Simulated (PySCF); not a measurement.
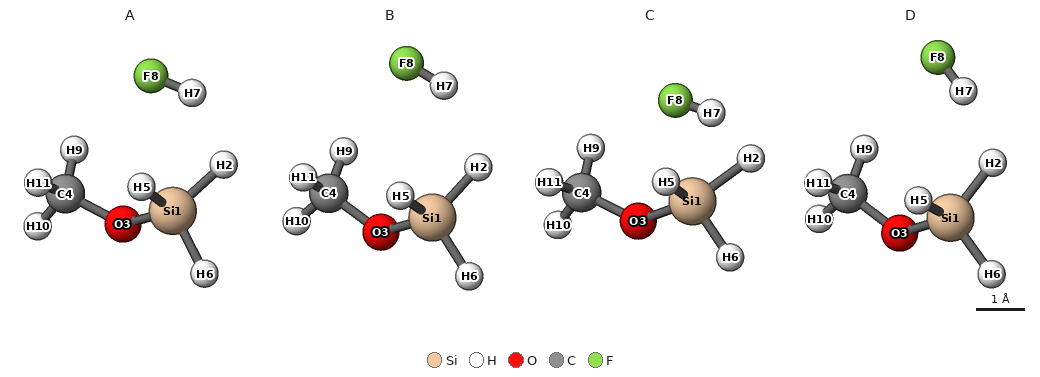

4 geometries from one relaxation of CH$_{7}$FOSi (started from a transition state, displaced along its imaginary mode), in shuffled order. The picture is a ball-and-stick view, seen at a tilt.

Computed with RKS PBE0-D4/def2-TZVP, density fitting in PySCF 2.14.0. 

Q: Put them in the order of the run, from the start to the converged end.

A: C, A, B, D. They are steps 0, 3, 9, 38, at +141.1 kJ/mol, +9.75 kJ/mol, +1.95 kJ/mol relative to the last. F8 moves most after the best rigid fit: 0.98 Å. By element the largest moves are F 0.98 Å, H 0.56 Å, Si 0.36 Å, O 0.25 Å, C 0.16 Å. Some distances before and after: Si1–F8 2.235 → 3.543 Å, Si1–H7 1.951 → 2.790 Å, H7–F8 0.818 → 0.929 Å, Si1–H6 1.425 → 1.478 Å. Bond angles that change, for instance: H2–Si1–O3 127.5° → 111.3°, H2–Si1–H6 93.1° → 107.4°, Si1–O3–C4 134.3° → 124.6°. After 38 geometry steps the energy has fallen by 141.1 kJ/mol.

The PBE0-D4/def2-TZVP run behind this (11 atoms in its input) took 7.1 min of wall time on 4 threads of Arm Neoverse V2. The host was shared, so the time is rough.
